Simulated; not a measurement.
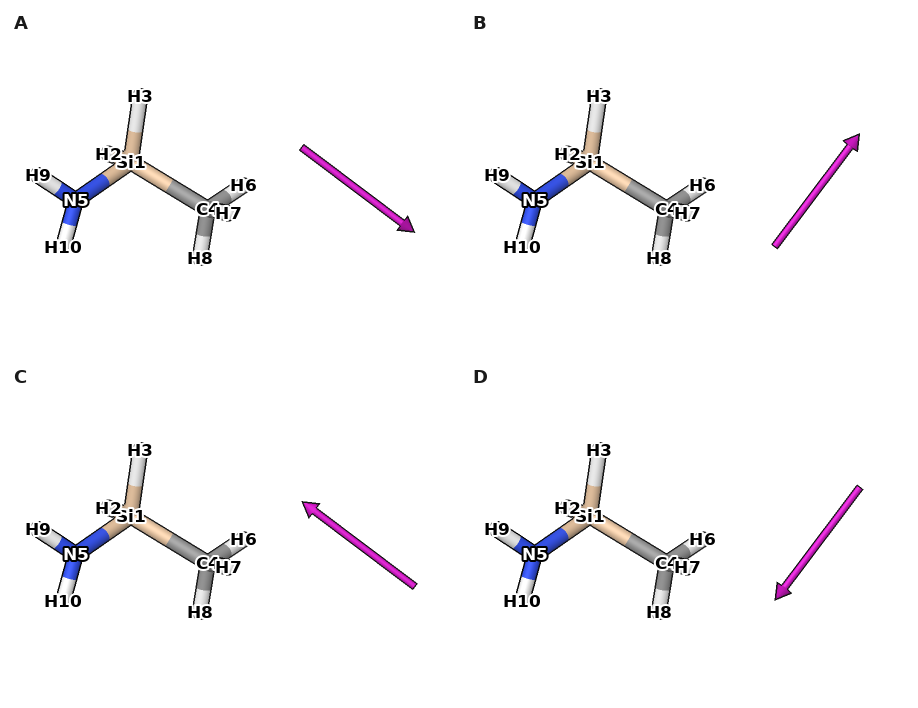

The same molecule four times, each with an arrow. Computed geometry: PBE0-D4/def2-TZVP optimisation. Method: RKS PBE0-D4/def2-TZVP.

### Which arrow points along the dipole moment, from the negative to the positive end?

D. The dipole moment is 1.04 D; it points from the side of H3, H6 to the side of H10 (the outermost atoms at the two ends).

The PBE0-D4/def2-TZVP vibrational analysis behind this (10 atoms in its input) took 29 s on 8 threads of Arm Neoverse V1. The host was shared, and the program was a development build.
